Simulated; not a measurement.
# The band structure of 2H-WSe₂ bilayer, 3R (AB)

2H-WSe₂ bilayer, 3R (AB); a = 3.284 Å in the plane. The bands below were taken from a PBE calculation by the program (a plane-wave cutoff of 420 eV and 18 × 18 × 1 k-points). Zero is the top of the valence band.

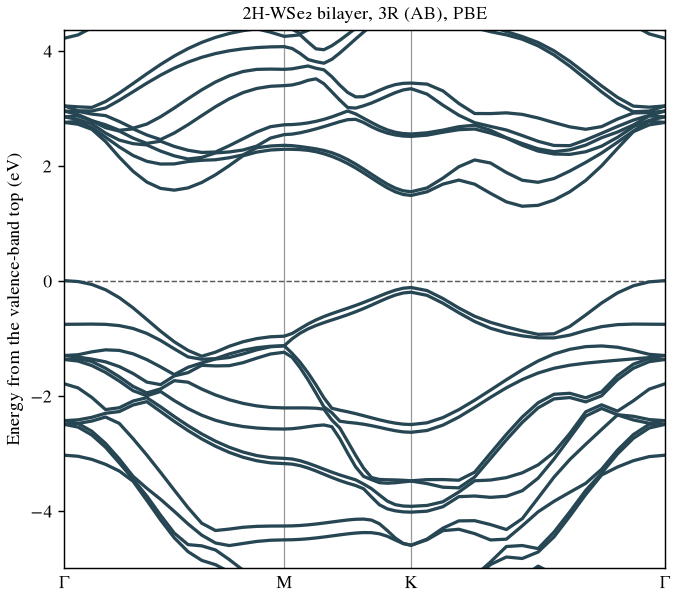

On the lines shown, the highest filled state is at Γ, the lowest empty one between K and Γ (about 44 % of the way from K). The gap between them is 1.29 eV and indirect; the smallest vertical gap is 1.60 eV, at K. PBE as a rule gives too small a gap, so the measured one is probably larger. Spin–orbit coupling is left out.

The run (SCF, bands and DOS, PBE-D3(BJ), WSe2, 6 atoms, k-mesh 18×18×1, cutoff 420 eV) took 33 s on 4 threads of Arm Neoverse V1, shared host.
